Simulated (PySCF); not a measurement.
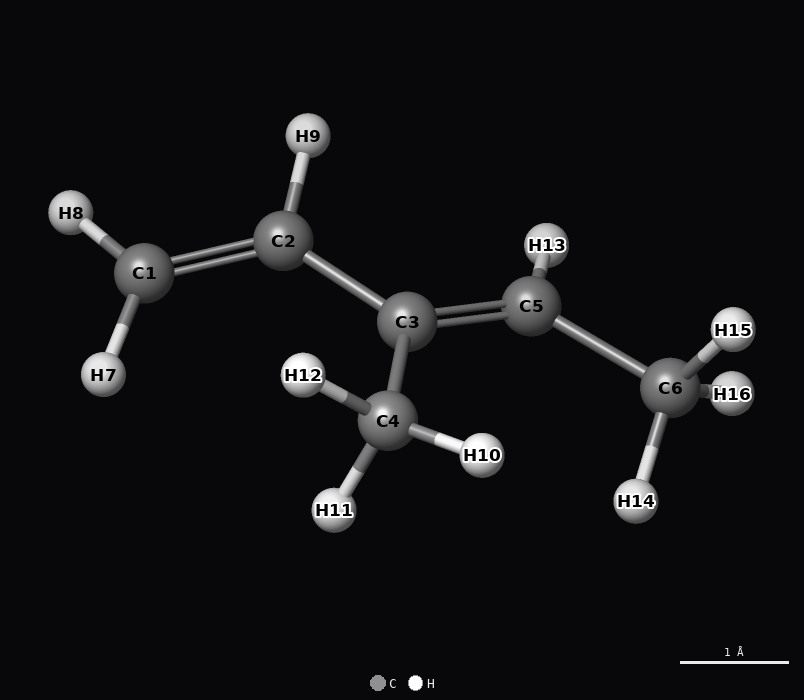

Geometry: a frame of a GFN2-xTB molecular-dynamics simulation, not a minimum.

Which atoms are bonded, and how long are the bonds?

```json
{"bond": "C1–C2", "length (Å)": "1.330", "order": "double"}
{"bond": "C1–H7", "length (Å)": "1.132", "order": "single"}
{"bond": "C1–H8", "length (Å)": "1.072", "order": "single"}
{"bond": "C2–C3", "length (Å)": "1.453", "order": "single"}
{"bond": "C2–H9", "length (Å)": "1.081", "order": "single"}
{"bond": "C3–C4", "length (Å)": "1.520", "order": "single"}
{"bond": "C3–C5", "length (Å)": "1.320", "order": "double"}
{"bond": "C4–H10", "length (Å)": "1.062", "order": "single"}
{"bond": "C4–H11", "length (Å)": "1.051", "order": "single"}
{"bond": "C4–H12", "length (Å)": "1.090", "order": "single"}
{"bond": "C5–C6", "length (Å)": "1.530", "order": "single"}
{"bond": "C5–H13", "length (Å)": "1.049", "order": "single"}
{"bond": "C6–H14", "length (Å)": "1.152", "order": "single"}
{"bond": "C6–H15", "length (Å)": "1.109", "order": "single"}
{"bond": "C6–H16", "length (Å)": "1.036", "order": "single"}
```

The PBE0/pcSseg-1 NMR shielding run behind this (16 atoms in its input) took 37 s on one thread (processor not recorded).
